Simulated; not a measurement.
# Cs on Au(111): the work function

The potential energy of an electron, averaged over planes parallel to the surface, for a clean slab of Au(111) and one with Cs on its upper face (PBE). Zero is each slab's Fermi level.

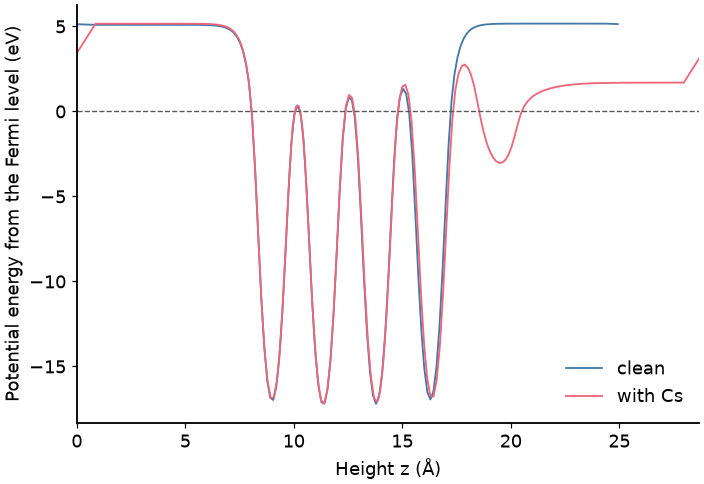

There is one Cs atom to 28.8 Å² of surface. Cs lowers the work function of the covered face from 5.16 to 1.69 eV; the bare lower face of the same slab stays at 5.16 eV. A drop means that the layer carries a dipole with its positive end outwards, of 0.55 e Å for each adsorbate. The slopes at the cell's edges are the counter-step of the dipole correction.

Values given without a source come from calculations.

Wall times of the underlying runs (PBE, cutoff 420 eV), all on 4 threads of Arm Neoverse V1, shared host:

| run | formula | atoms | k-mesh | wall time |
| --- | --- | --- | --- | --- |
| relaxation of atoms | Au | 4 | 12×12×1 | 15 s |
| relaxation of atoms and DOS | CsAu16 | 17 | 6×6×1 | 3.6 min |
